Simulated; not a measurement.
**KMgF3 (001), MgF2 faces on Pt(100): work function and capacitance**

Aim: how a film of KMgF3 (001), MgF2 faces changes the work function of Pt(100), and how thick it looks to a field.

Main program and level: unnamed code; plane-wave DFT, PBE, built-in PAW.

## Step 1: Set-up

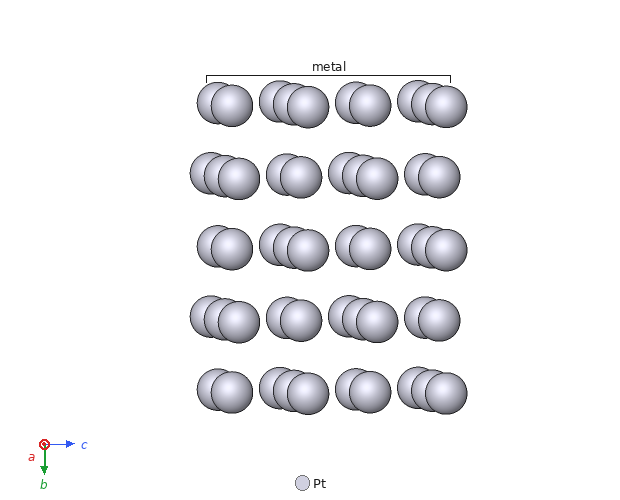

Start, viewed from the side, with the c axis across the page; platinum light grey. 2×2×1 cells are drawn. Some periodic images of atoms are drawn too.

The cell holds 8 atoms: 8 Pt. Cell: a = 3.990 Å, b = 3.990 Å, c = 23.797 Å, α = 90.0°, β = 90.0°, γ = 90.0°. Vacuum lies along c.

## Step 2: The bare metal

The metal alone, strained to the film's lattice, gives the work function from which the change is counted. The dipole correction removes the false field that a one-sided slab makes across the periodic vacuum, so each face gets a flat vacuum level of its own.

input.yaml

```yaml
crystal:
  lattice:
    - [3.99, 0.0, 0.0]
    - [0.0, 3.99, 0.0]
    - [0.0, 0.0, 23.7973278753]
  atoms:
    - { symbol: Pt, position: [0.0, 0.5, 0.3781937219] }
    - { symbol: Pt, position: [0.5, 0.0, 0.3781937219] }
    - { symbol: Pt, position: [0.0, 0.0, 0.4593979073] }
    - { symbol: Pt, position: [0.5, 0.5, 0.4593979073] }
    - { symbol: Pt, position: [0.0, 0.5, 0.5406020927] }
    - { symbol: Pt, position: [0.5, 0.0, 0.5406020927] }
    - { symbol: Pt, position: [0.0, 0.0, 0.6218062781] }
    - { symbol: Pt, position: [0.5, 0.5, 0.6218062781] }
kpoints:
  mp_grid: { grid: [8, 8, 1] }
hamiltonian:
  xc: pbe
scf:
  occupations: { method: fermi_dirac, width: 0.1 }
  convergence: { dr2_threshold: 1.0e-09 }
efield:
  axis: 3
  dipole_correction: true
  ramp_position: 0.97
  ramp_width: 0.06
relax:
  f_tol: 0.01
  max_steps: 90
  constraints: [{ sites: [0, 1, 2, 3] }]
output:
  write_potential: true
  write_density: true
  volumetric_format: npy
```

Launch:

```bash
$ dft run input.yaml --threads 4 --pin off --max-ram 12288MiB --backend cpu --events-out ev --progress --plain --runs-dir out
```

Numbers of over 12 decimals in the logs are rounded to 6 here.

Log:

```text
Engine: dft, aarch64-unknown-linux-gnu
Pseudopotentials: kind: paw
Pseudopotential: Pt, paw, valence charge 18, recommended cutoff 420 eV (normal), Pt.paw
Functional definition: PBE
  parameter kappa = 0.804
  parameter beta = 0.066725
  exchange = pbe_x(kappa = kappa, mu = beta*pi^2/3)
  correlation = pbe_c(beta = beta)
Crystal: 8 atoms, lattice volume = 378.856 Å³
Basis set: ecut = 420 eV, 7447 PW (Γ), exchange–correlation on 54×54×320 points (8 copies of the dense FFT grid, shifted against one another)
Bands: 87, of which v1, the nominal top of the filled ones, is band 72 counted from 1 (71 counted from 0)
Symmetry: 16 space group operations
k-points: 15 of 64
Non-local potential: Pt, projectors of the file, l = 0: 3, l = 1: 2, l = 2: 2, l = 3: 1
PAW form: soft (Blöchl's): semilocal exchange-correlation on the pseudo side does not see the compensation charge
PAW one-centre angular grid: Pt, 590 points (default); XC on 64 Gauss nodes
Initial density: superposition of atomic densities (neutral atoms: chi_scale 0, normalization atom), corrected by the library's trained network
Initial wavefunctions: pseudopotential atomic-orbital guess
Functional: x = pbe(κ = 0.804, μ = 0.219515), c = pbe(β = 0.066725)
SCF iter   1: F=—  HF=-100180.732559 eV  |F-HF|=—  |Δ(HF+E_count)|=         —  Δρ=7.23e-3  dr2=1.09e0  ethr=1.77e-3  p=0.000 e·Å  D=5.02e-14 V/Å  ΔV_dip=-0.00 eV  dr2_dipole=7.27e-8  V_vac-E_F(+/−)=5.16/5.16 eV  ⟨swp⟩=7.4  Hψ=5480  notcnv=0  defer=23
efield: sawtooth ramp at fractional position 0.9700 (set: `efield.ramp_position`, or a place that a band, a saddle search or an elastic batch's reference lends), width 0.0600; the density the first Hamiltonian is built on has a dipole p = 0.000 e·Å; the dipole correction subtracts the counter field D = 5.02e-14 V/Å, which shifts the + side's vacuum level by -0.00 eV against the − side's; the planar-averaged density in the ramp window peaks in size at 6.4e-6 e/Å³
preconditioner: auto → LDOS  [metal: Δε(μ)=0.018 eV  Ē_g=6.965 eV  σ=0.100 eV  W_gap=0.04  n_scr=88 (ndim 8)  ℏωp=17.1 eV  f_vac=0.609  D(μ)=14.30/eV (n_scr^D=122)  β→1.0]
SCF iter   2: F=—  HF=-100180.706638 eV  |F-HF|=—  |Δ(HF+E_count)|=   2.59e-2  Δρ=4.92e-3  dr2=1.65e-1  ethr=7.56e-4  p=0.000 e·Å  D=7.66e-5 V/Å  ΔV_dip=-0.00 eV  dr2_dipole=1.64e-6  V_vac-E_F(+/−)=5.61/5.61 eV  ⟨swp⟩=2.3  Hψ=1825  notcnv=0  defer=56
SCF iter   3: F=—  HF=-100180.692282 eV  |F-HF|=—  |Δ(HF+E_count)|=   1.44e-2  Δρ=1.76e-3  dr2=1.13e-1  ethr=1.15e-4  p=-0.000 e·Å  D=-8.23e-5 V/Å  ΔV_dip=0.00 eV  dr2_dipole=1.02e-6  V_vac-E_F(+/−)=5.51/5.51 eV  ⟨swp⟩=2.0  Hψ=1993  notcnv=0  defer=56
SCF iter   4: F=—  HF=-100180.684879 eV  |F-HF|=—  |Δ(HF+E_count)|=   7.40e-3  Δρ=6.39e-4  dr2=2.63e-3  ethr=7.83e-5  p=0.000 e·Å  D=1.47e-5 V/Å  ΔV_dip=-0.00 eV  dr2_dipole=8.39e-9  V_vac-E_F(+/−)=5.62/5.62 eV  ⟨swp⟩=2.2  Hψ=1612  notcnv=0  defer=56
SCF iter   5: F=—  HF=-100180.684944 eV  |F-HF|=—  |Δ(HF+E_count)|=   6.49e-5  Δρ=2.30e-4  dr2=1.68e-4  ethr=1.82e-6  p=-0.000 e·Å  D=-1.38e-5 V/Å  ΔV_dip=0.00 eV  dr2_dipole=4.07e-8  V_vac-E_F(+/−)=5.61/5.61 eV  ⟨swp⟩=2.6  Hψ=1997  notcnv=0  defer=56
SCF iter   6: F=—  HF=-100180.684988 eV  |F-HF|=—  |Δ(HF+E_count)|=   4.42e-5  Δρ=5.72e-5  dr2=2.92e-5  ethr=1.17e-7  p=-0.000 e·Å  D=-1.36e-6 V/Å  ΔV_dip=0.00 eV  dr2_dipole=5.07e-9  V_vac-E_F(+/−)=5.60/5.60 eV  ⟨swp⟩=2.1  Hψ=1868  notcnv=0  defer=56
SCF iter   7: F=—  HF=-100180.685059 eV  |F-HF|=—  |Δ(HF+E_count)|=   7.06e-5  Δρ=1.90e-5  dr2=1.14e-6  ethr=2.03e-8  p=-0.000 e·Å  D=-1.49e-6 V/Å  ΔV_dip=0.00 eV  dr2_dipole=3.41e-10  V_vac-E_F(+/−)=5.60/5.60 eV  ⟨swp⟩=2.4  Hψ=1910  notcnv=0  defer=56
SCF iter   8: F=—  HF=-100180.685634 eV  |F-HF|=—  |Δ(HF+E_count)|=   5.76e-4  Δρ=5.62e-6  dr2=2.95e-7  ethr=7.90e-10  p=-0.000 e·Å  D=-1.85e-7 V/Å  ΔV_dip=0.00 eV  dr2_dipole=8.57e-13  V_vac-E_F(+/−)=5.60/5.60 eV  ⟨swp⟩=2.9  Hψ=2351  notcnv=0  defer=56
SCF iter   9: F=—  HF=-100180.685634 eV  |F-HF|=—  |Δ(HF+E_count)|=   8.32e-9  Δρ=1.29e-6  dr2=9.39e-9  ethr=2.05e-10  p=0.000 e·Å  D=2.44e-7 V/Å  ΔV_dip=-0.00 eV  dr2_dipole=4.15e-11  V_vac-E_F(+/−)=5.60/5.60 eV  ⟨swp⟩=2.8  Hψ=2229  notcnv=0  defer=56
SCF iter  10: F=—  HF=-100180.685634 eV  |F-HF|=—  |Δ(HF+E_count)|=   6.96e-9  Δρ=5.06e-7  dr2=1.45e-9  ethr=1.00e-12  p=-0.000 e·Å  D=-5.11e-8 V/Å  ΔV_dip=0.00 eV  dr2_dipole=7.39e-13  V_vac-E_F(+/−)=5.60/5.60 eV  ⟨swp⟩=9.5  Hψ=8791  notcnv=0
SCF iter  11: F=-100180.685634 eV  HF=-100180.685634 eV  |F-HF|=2.91e-10  |Δ(HF+E_count)|=   5.50e-9  Δρ=1.85e-7  dr2=1.42e-10  ethr=1.00e-12  p=0.000 e·Å  D=7.12e-8 V/Å  ΔV_dip=-0.00 eV  dr2_dipole=1.59e-12  V_vac-E_F(+/−)=5.60/5.60 eV  ⟨swp⟩=8.3  Hψ=7629  notcnv=0
SCF 1 converged in 11 iterations: F = -100180.685634 eV  dr2 = 1.42e-10
  greatest PAW one-centre occupation: 1.000 electrons in one spin orbital (limit 2), on the Pt atom at site 3 (counted from 0), in its partial waves of l = 0
relax step   1: F+E_penalty+E_count = -100180.68563414 eV  Δ(F+E_penalty+E_count) = +0.000e0 eV  max|allowed force component| = 1.959e-1 eV/Å  Δτ_max = 0.0000 Å  (11 SCF iters, accepted)
Initial density: handed on by an earlier stage of this run
Initial wavefunctions: those handed on with the density
iter 1 solved again at ethr=8.13e-5 eV; its pass at ethr=3.10e-3 eV (dr2=1.17e-1 eV) is discarded
SCF iter   1: F=—  HF=-100180.686655 eV  |F-HF|=—  |Δ(HF+E_count)|=         —  Δρ=2.30e-3  dr2=1.17e-1  ethr=8.13e-5  p=0.000 e·Å  D=7.49e-8 V/Å  ΔV_dip=-0.00 eV  dr2_dipole=3.52e-2  V_vac-E_F(+/−)=5.59/5.59 eV  ⟨swp⟩=1.1  Hψ=3296  notcnv=0  defer=56
efield: sawtooth ramp at fractional position 0.9700 (set: `efield.ramp_position`, or a place that a band, a saddle search or an elastic batch's reference lends), width 0.0600; the density the first Hamiltonian is built on has a dipole p = 0.000 e·Å; the dipole correction subtracts the counter field D = 7.49e-8 V/Å, which shifts the + side's vacuum level by -0.00 eV against the − side's; the planar-averaged density in the ramp window peaks in size at 2.2e-6 e/Å³
preconditioner: auto → LDOS  [metal: Δε(μ)=0.013 eV  Ē_g=7.059 eV  σ=0.100 eV  W_gap=0.03  n_scr=88 (ndim 8)  ℏωp=17.1 eV  f_vac=0.610  D(μ)=14.18/eV (n_scr^D=122)  β→1.0]
SCF iter   2: F=—  HF=-100180.685083 eV  |F-HF|=—  |Δ(HF+E_count)|=   1.57e-3  Δρ=5.32e-4  dr2=3.05e-3  ethr=8.09e-5  p=-0.000 e·Å  D=-2.22e-4 V/Å  ΔV_dip=0.01 eV  dr2_dipole=3.61e-4  V_vac-E_F(+/−)=5.61/5.61 eV  ⟨swp⟩=1.5  Hψ=1300  notcnv=0  defer=56
[...]
SCF iter   8: F=—  HF=-100180.685074 eV  |F-HF|=—  |Δ(HF+E_count)|=   1.72e-7  Δρ=1.17e-6  dr2=6.61e-9  ethr=2.21e-10  p=0.001 e·Å  D=3.02e-4 V/Å  ΔV_dip=-0.01 eV  dr2_dipole=5.08e-10  V_vac-E_F(+/−)=5.60/5.61 eV  ⟨swp⟩=2.1  Hψ=1845  notcnv=0  defer=56
SCF iter   9: F=-100180.685074 eV  HF=-100180.685074 eV  |F-HF|=8.21e-9  |Δ(HF+E_count)|=   2.95e-8  Δρ=3.32e-7  dr2=6.42e-10  ethr=1.00e-12  p=0.001 e·Å  D=3.03e-4 V/Å  ΔV_dip=-0.01 eV  dr2_dipole=2.90e-12  V_vac-E_F(+/−)=5.60/5.61 eV  ⟨swp⟩=9.5  Hψ=8742  notcnv=0
SCF 2 converged in 9 iterations: F = -100180.685074 eV  dr2 = 6.42e-10
  greatest PAW one-centre occupation: 1.000 electrons in one spin orbital (limit 2), on the Pt atom at site 5 (counted from 0), in its partial waves of l = 0
relax step   2: F+E_penalty+E_count = -100180.68507433 eV  Δ(F+E_penalty+E_count) = +5.598e-4 eV  max|allowed force component| = 2.128e-1 eV/Å  Δτ_max = 0.0250 Å  (9 SCF iters, rejected (line search))
SCF iter   1: F=—  HF=-100180.688572 eV  |F-HF|=—  |Δ(HF+E_count)|=         —  Δρ=1.16e-3  dr2=2.91e-2  ethr=2.10e-4  p=0.001 e·Å  D=3.03e-4 V/Å  ΔV_dip=-0.01 eV  dr2_dipole=8.78e-3  V_vac-E_F(+/−)=5.60/5.61 eV  ⟨swp⟩=2.0  Hψ=2032  notcnv=0  defer=56
efield: sawtooth ramp at fractional position 0.9700 (set: `efield.ramp_position`, or a place that a band, a saddle search or an elastic batch's reference lends), width 0.0600; the density the first Hamiltonian is built on has a dipole p = 0.001 e·Å; the dipole correction subtracts the counter field D = 3.03e-4 V/Å, which shifts the + side's vacuum level by -0.01 eV against the − side's; the planar-averaged density in the ramp window peaks in size at 1.6e-6 e/Å³
preconditioner: auto → LDOS  [metal: Δε(μ)=0.038 eV  Ē_g=7.073 eV  σ=0.100 eV  W_gap=0.09  n_scr=88 (ndim 8)  ℏωp=17.1 eV  f_vac=0.610  D(μ)=14.24/eV (n_scr^D=122)  β→1.0]
SCF iter   2: F=—  HF=-100180.688235 eV  |F-HF|=—  |Δ(HF+E_count)|=   3.37e-4  Δρ=2.60e-4  dr2=7.45e-4  ethr=2.02e-5  p=0.001 e·Å  D=4.66e-4 V/Å  ΔV_dip=-0.01 eV  dr2_dipole=1.07e-4  V_vac-E_F(+/−)=5.59/5.60 eV  ⟨swp⟩=1.3  Hψ=1524  notcnv=0  defer=56
SCF iter   3: F=—  HF=-100180.688218 eV  |F-HF|=—  |Δ(HF+E_count)|=   1.73e-5  Δρ=2.27e-4  dr2=6.53e-4  ethr=5.17e-7  p=-0.000 e·Å  D=-1.57e-4 V/Å  ΔV_dip=0.00 eV  dr2_dipole=1.72e-6  V_vac-E_F(+/−)=5.61/5.60 eV  ⟨swp⟩=3.0  Hψ=2553  notcnv=0  defer=56
SCF iter   4: F=—  HF=-100180.688097 eV  |F-HF|=—  |Δ(HF+E_count)|=   1.21e-4  Δρ=6.30e-5  dr2=5.37e-5  ethr=4.54e-7  p=0.000 e·Å  D=1.63e-4 V/Å  ΔV_dip=-0.00 eV  dr2_dipole=8.35e-9  V_vac-E_F(+/−)=5.60/5.60 eV  ⟨swp⟩=2.0  Hψ=1846  notcnv=0  defer=56
SCF iter   5: F=—  HF=-100180.688156 eV  |F-HF|=—  |Δ(HF+E_count)|=   5.87e-5  Δρ=2.97e-5  dr2=1.67e-5  ethr=3.73e-8  p=0.000 e·Å  D=1.49e-4 V/Å  ΔV_dip=-0.00 eV  dr2_dipole=6.68e-8  V_vac-E_F(+/−)=5.60/5.60 eV  ⟨swp⟩=2.0  Hψ=1803  notcnv=0  defer=56
SCF iter   6: F=—  HF=-100180.688190 eV  |F-HF|=—  |Δ(HF+E_count)|=   3.44e-5  Δρ=1.08e-5  dr2=1.24e-6  ethr=1.16e-8  p=0.000 e·Å  D=1.51e-4 V/Å  ΔV_dip=-0.00 eV  dr2_dipole=5.59e-8  V_vac-E_F(+/−)=5.60/5.60 eV  ⟨swp⟩=1.5  Hψ=1280  notcnv=0  defer=56
SCF iter   7: F=—  HF=-100180.688734 eV  |F-HF|=—  |Δ(HF+E_count)|=   5.44e-4  Δρ=2.55e-6  dr2=6.13e-8  ethr=8.61e-10  p=0.000 e·Å  D=1.56e-4 V/Å  ΔV_dip=-0.00 eV  dr2_dipole=8.88e-11  V_vac-E_F(+/−)=5.60/5.60 eV  ⟨swp⟩=1.9  Hψ=1741  notcnv=0  defer=56
SCF iter   8: F=—  HF=-100180.688734 eV  |F-HF|=—  |Δ(HF+E_count)|=   5.29e-8  Δρ=6.69e-7  dr2=3.09e-9  ethr=4.25e-11  p=0.000 e·Å  D=1.54e-4 V/Å  ΔV_dip=-0.00 eV  dr2_dipole=4.28e-11  V_vac-E_F(+/−)=5.60/5.60 eV  ⟨swp⟩=2.1  Hψ=1860  notcnv=0  defer=56
SCF iter   9: F=-100180.688734 eV  HF=-100180.688734 eV  |F-HF|=4.23e-9  |Δ(HF+E_count)|=   8.72e-9  Δρ=2.53e-7  dr2=3.50e-10  ethr=1.00e-12  p=0.000 e·Å  D=1.54e-4 V/Å  ΔV_dip=-0.00 eV  dr2_dipole=1.75e-13  V_vac-E_F(+/−)=5.60/5.60 eV  ⟨swp⟩=9.0  Hψ=8475  notcnv=0
SCF 3 converged in 9 iterations: F = -100180.688734 eV  dr2 = 3.50e-10
relax step   3: F+E_penalty+E_count = -100180.68873406 eV  Δ(F+E_penalty+E_count) = -3.100e-3 eV  max|allowed force component| = 4.145e-3 eV/Å  Δτ_max = 0.0122 Å  (9 SCF iters, accepted)
NSCF: frozen V_eff on 15 k-points
the search or the solves at the SCF's close seem to have found levels that the self-consistency loop had missed (the run counts 1). By its estimate they hold under 1e-12 electrons; where the run keeps them, the occupations were computed again with them
WARN: The output density's exchange-correlation potential varies sharply where the density is thin. Do not read a vacuum level from v_tot or v_xc, or from such a field of the output density. On a cell that repeats whose density bears no net charge and no dipole along the vacuum's axis use v_es (v_loc + v_h of the components); under efield.dipole_correction with no amplitude use v_es + v_field, which holds any externa [...]
SCF converged after 9 iterations
Free energy (F): -100180.688734 eV
Harris-Foulkes:  -100180.688734 eV  (|F-HF|=4.23e-9)
Internal energy: -100180.233165 eV  (E = F + TS)
E sigma→0 (E₀):  -100180.460949 eV
Entropy (-TS):   -0.455570 eV (-56.946 meV/atom)
Fermi energy:    3.589197 eV
Dipole field:    D = 0.000154 V/Å  (p = 0.000323 e·Å, saw-weighted, corrected)
Work function:   Φ+ = 5.5993 eV   Φ− = 5.6030 eV
Levels:          The Fermi level and band energies are counted from a zero that moves with the ramp; work functions are not
--- Per-component energies (eV) ---
  E_band       = -3809.891032
  E_kinetic    = 5090.246899
  E_local      = -229029.925972  (includes V_loc(G=0)·N_el)
  E_nonlocal   = 1602.464218
  E_hartree    = 111623.810322
  E_xc         = -2086.098647
  E_vxc        = -2411.301192  (∫ρ·V_xc dr)
  E_paw        = -75632.669947  (= ΣΔE_a)
  E_vpaw       = -2308.998683  (= ΣTr[D̂ρ^β])
  E_aug_tail   = 0.001592  (compensation charges beyond the density's cutoff)
  E_efield     = 0.000000  (sawtooth field / dipole correction)
  E_vefield    = -0.000033  (∫n·V_field dr)
  E_ewald      = 88251.938369
  E_smearing   = -0.455570  (= −TS)
  E_closure    = -0.000000  (closes the sum)
  Σ components = -100180.688734   (vs F -100180.688734, Δ=0.00e0)
--- Forces (eV/Å), atoms counted from 1 ---
  atom   1  Pt     0.00000000    -0.00000000     0.11815865
  atom   2  Pt     0.00000000     0.00000000     0.11815865
  atom   3  Pt     0.00000000    -0.00000000    -0.11953554
  atom   4  Pt     0.00000000     0.00000000    -0.11953554
  atom   5  Pt    -0.00000000     0.00000000    -0.00276941
  atom   6  Pt    -0.00000000     0.00000000    -0.00276941
  atom   7  Pt    -0.00000000     0.00000000     0.00414506
  atom   8  Pt    -0.00000000    -0.00000000     0.00414506
  max |Σ_I F_I| component: 2.46e-6 eV/Å
--- Band table (eV; the first three rows and the last of 15) ---
  k-point 0: bands = [... 68 lower, 3.6783, 3.8284, 3.8284, 3.8943, 3.9124, 4.0433, 4.4599, 4.4890, ... 11 higher]
  k-point 1: bands = [... 68 lower, 3.4310, 3.5260, 3.5859, 3.6720, 3.8205, 4.0667, 4.2361, 4.6438, ... 11 higher]
  k-point 2: bands = [... 68 lower, 3.0836, 3.1289, 3.1633, 3.4626, 3.7833, 3.8003, 3.9009, 4.0534, ... 11 higher]
  k-point 14: bands = [... 68 lower, 3.5780, 3.5780, 3.5813, 3.5813, 4.6961, 4.6961, 4.6992, 4.6992, ... 11 higher]
--- Relaxed structure (3 steps of the walk, 2 accepted, 0 SCFs on fresh bases) ---
  F+E_penalty+E_count = -100180.68873406 eV   max|allowed force component| = 4.145e-3 eV/Å
  atoms:
    - { symbol: Pt, position: [0.0, 0.5, 0.3781937219] }
    - { symbol: Pt, position: [0.5, 0.0, 0.3781937219] }
    - { symbol: Pt, position: [0.0, 0.0, 0.459398] }
    - { symbol: Pt, position: [0.5, 0.5, 0.459398] }
    - { symbol: Pt, position: [0, 0.5, 0.541116] }
    - { symbol: Pt, position: [0.5, 0, 0.541116] }
    - { symbol: Pt, position: [0, 0, 0.621539] }
    - { symbol: Pt, position: [0.5, 0.5, 0.621539] }
```

Run time: 38 s. Hardware: 4 threads of Arm Neoverse V1, shared host; peak memory 1 GiB; 2.5 min of CPU time.

The steps of the relaxation:

```csv
step,energy less that of the first step (eV),largest force component (eV/Å)
1,0.0000,0.1959
2,0.0006,0.2128
3,-0.0031,0.0041
```

Relaxation step 2 was tried and not accepted.

The run keeps the 16 symmetry operations that it works with, so distortions that break them were not tested.

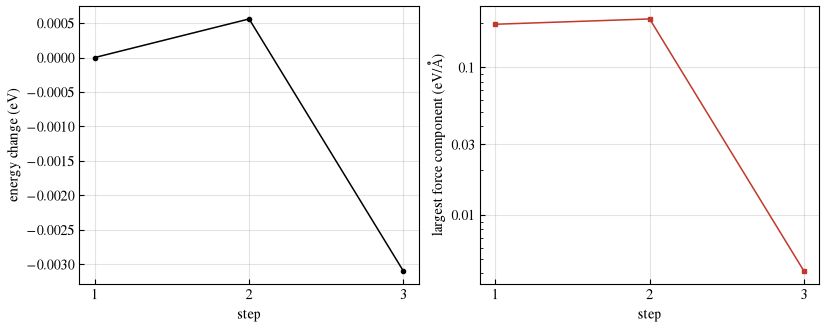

Energy and largest force along the relaxation.

The atoms that moved most (Å):

```csv
atom,dx,dy,dz,length
Pt6,0.000,0.000,0.012,0.012
Pt5,0.000,0.000,0.012,0.012
Pt8,0.000,0.000,-0.006,0.006
Pt7,0.000,0.000,-0.006,0.006
```

The relaxed structure:

```cif
data_structure
_symmetry_space_group_name_H-M 'P 1'
_symmetry_Int_Tables_number 1
_cell_length_a 3.9900
_cell_length_b 3.9900
_cell_length_c 23.7973
_cell_angle_alpha 90.000
_cell_angle_beta 90.000
_cell_angle_gamma 90.000
_cell_volume 378.86
loop_
_atom_site_label
_atom_site_type_symbol
_atom_site_fract_x
_atom_site_fract_y
_atom_site_fract_z
_atom_site_occupancy
Pt1 Pt 0.00000 0.50000 0.37819 1
Pt2 Pt 0.50000 0.00000 0.37819 1
Pt3 Pt 0.00000 0.00000 0.45940 1
Pt4 Pt 0.50000 0.50000 0.45940 1
Pt5 Pt 0.00000 0.50000 0.54112 1
Pt6 Pt 0.50000 0.00000 0.54112 1
Pt7 Pt 0.00000 0.00000 0.62154 1
Pt8 Pt 0.50000 0.50000 0.62154 1
```

Numbers from this step:

| Quantity | Value |
| --- | --- |
| energy at zero smearing | -100180.4609 eV |
| work function, upper face | 5.599 eV |
| dipole along the normal | 3.23e-4 e·Å |

Running mean over 1.932 and then 3.99 Å of the planar mean; the ramp of the sawtooth is left out. The electron's electrostatic potential energy less the Fermi level by z:

```csv
z (Å),electron's electrostatic potential energy less the Fermi level (eV)
3,5.60
4,5.60
5,5.55
6,4.69
7,1.34
8,-2.91
9,-7.20
10,-10.7
11,-11.7
12,-11.8
13,-11.7
14,-10.2
15,-6.40
16,-2.06
17,2.18
18,5.05
19,5.57
20,5.60
```

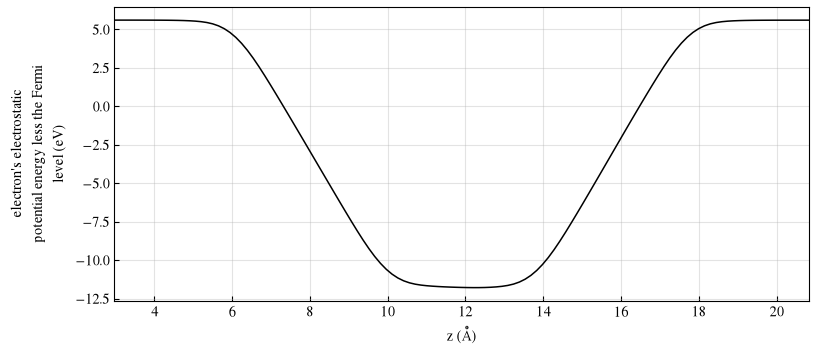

Electron's electrostatic potential energy less the Fermi level against z.

The relaxation took 3 steps and lowered the energy by 0.0031 eV; the largest force on the free atoms ends at 0.0041 eV/Å.

The work function of the upper face is 5.60 eV.

(Continued in part 2 of 5.)

[Logs are printed without paths, hosts, clocks, repeated set-up lines and the standing remarks that a program may print on its own settings, such as how far it seeks lower states.]

[Hosts, paths, dates, database ids (printed as entryN), source tags and the programs' standing remarks are cut or masked in the printed files.]

[Maps of the electrostatic potential energy from the program leave out the sawtooth potential of an applied field or a dipole correction, so their vacuum need not be flat; planar profiles and work functions include it.]
